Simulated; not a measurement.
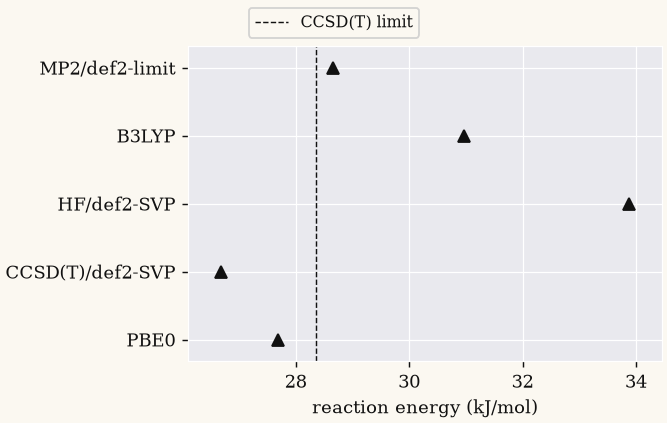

Electronic reaction energy of SiH₃SeBr ([SeH][SiH2]Br) + H₂Se ([SeH2]) → SiH₄Se₂ ([SeH][SiH2][SeH]) + HBr (Br) (SMILES in brackets) at several levels (functionals in def2-TZVPP unless a basis is named), isolated molecules at PBE0-D4 triple-zeta geometries, minima by their frequencies, no zero-point or thermal terms. The line is frozen-core CCSD(T) at the basis limit (MP2 extrapolated from triple and quadruple zeta, plus CCSD(T) less MP2 in a smaller set). The distance of HF/def2-SVP and CCSD(T)/def2-SVP to the limit includes basis error.

> What range do the values span, the line included?

From 26.7 kJ/mol (CCSD(T)/def2-SVP) to 33.9 kJ/mol (HF/def2-SVP).

> Give the values.

```
           level  kJ/mol  less CCSD(T) limit
  MP2/def2-limit    28.7                 0.3
           B3LYP    31.0                 2.6
     HF/def2-SVP    33.9                 5.5
CCSD(T)/def2-SVP    26.7                −1.7
            PBE0    27.7                −0.7
   CCSD(T) limit    28.4                 0.0
```

Known limits of this run: no scalar relativity up to krypton; outer-core shells are correlated without core-valence functions, which makes the correlated values less sure.
